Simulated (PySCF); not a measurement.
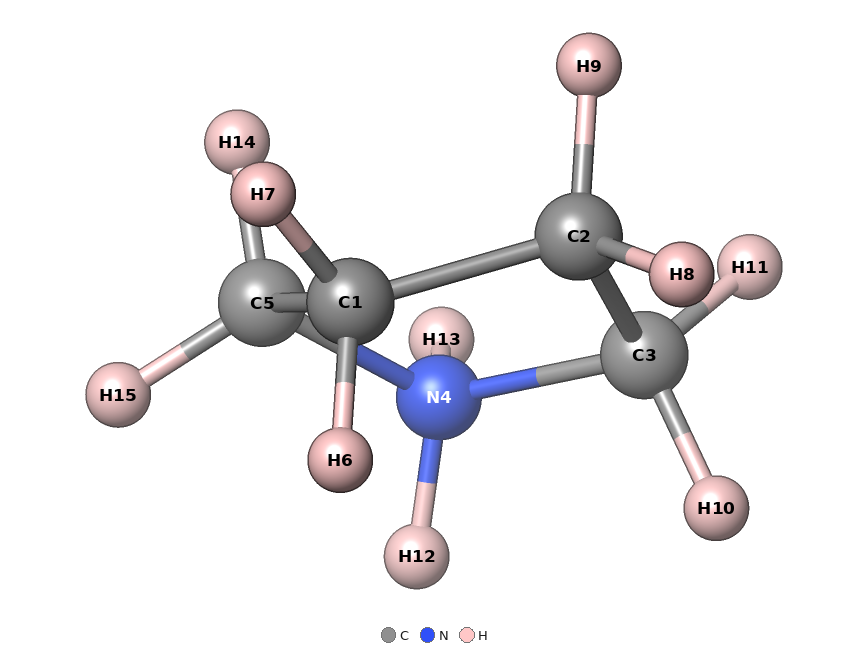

Distant atoms are faded towards the background colour. Charge +1, singlet. The computed structure is the end point of a PBE0-D3(BJ)/def2-SVP optimisation. No frequency run is at hand to confirm it as a minimum.

How is the 5-membered ring C1–C2–C3–N4–C5 puckered?

It is an envelope, with C1 as the flap. The Cremer–Pople amplitude Q is 0.41 Å.

Give the torsion angles round the ring, beginning with the bond from its second to its third atom.

24°, 1°, −26°, 40°, −40°.

The PBE0-D3(BJ)/def2-SVP geometry optimisation behind this (15 atoms in its input) took 75 s of wall time on one thread (processor not recorded).
